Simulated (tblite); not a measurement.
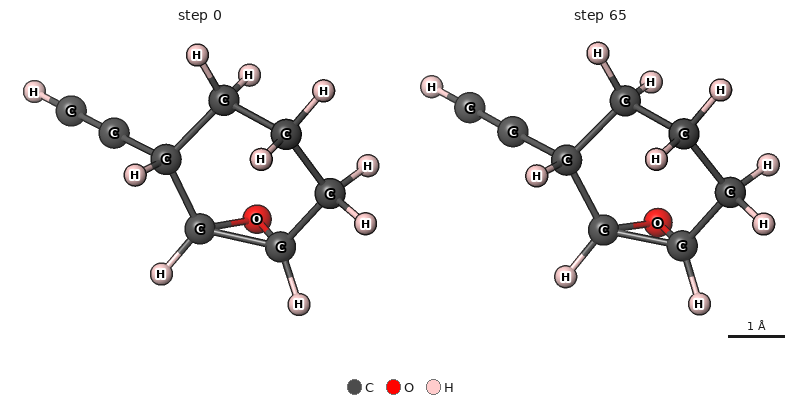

The structure of C8H10O before (left) and after (right) a relaxation, at one scale.

The picture is a ball-and-stick view, seen at a tilt.

All numbers below come from tblite, GFN2-xTB geometry optimisation, gas phase. 

Describe what moved and what it gained.

After 65 geometry steps the energy has fallen by 5.07 kcal/mol. The atom that moves furthest after the best rigid fit is an H atom (0.16 Å). By element the largest moves are H 0.16 Å, C 0.10 Å, O 0.06 Å. Among the contacts that change: C–C 1.512 → 1.467 Å, C–O 1.448 → 1.403 Å, C–O 1.430 → 1.397 Å, C–H 1.116 → 1.092 Å. Among the angles between lasting bonds that change: C–C–C 105.4° → 110.1°, C–C–O 112.8° → 117.5°, O–C–H 118.6° → 114.5°.
